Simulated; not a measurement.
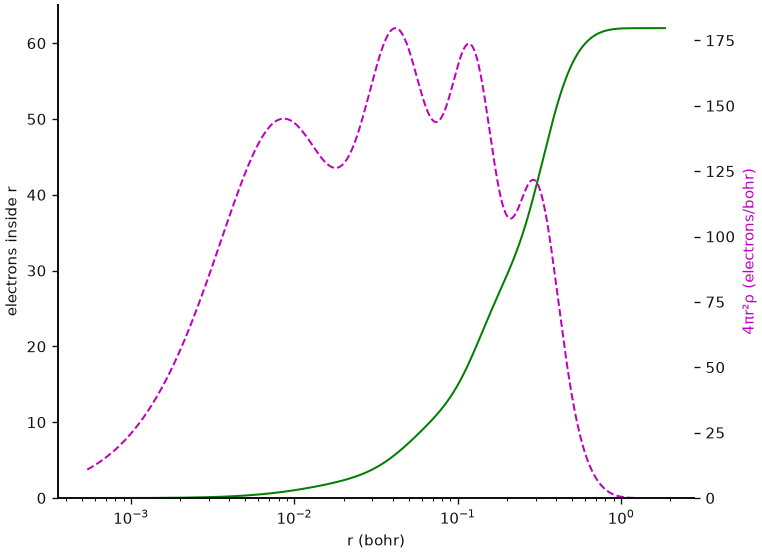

System: the Np³¹⁺ ion, configuration [Kr] 4d10 4f14 5s2. Method: Dirac Kohn-Sham, PBE, spin-unpolarised, spherical densities, point nucleus; computed with the in-house radial solver.

The plot shows the number of electrons inside radius r (solid) and the radial density 4πr²ρ (dashed).

### Describe it and give its main numbers.

The count levels off at 62 electrons. Half of them lie within 0.215 bohr, 90 % within 0.467 bohr and 99 % within 0.738 bohr. The radial density has minima at 0.0179, 0.0737 and 0.210 bohr, where the count stands at 2.1, 10.9 and 30.5; these part the shells that the density resolves.

Cost: the run behind this took 0.17 s (wall time) on one thread (processor not recorded).
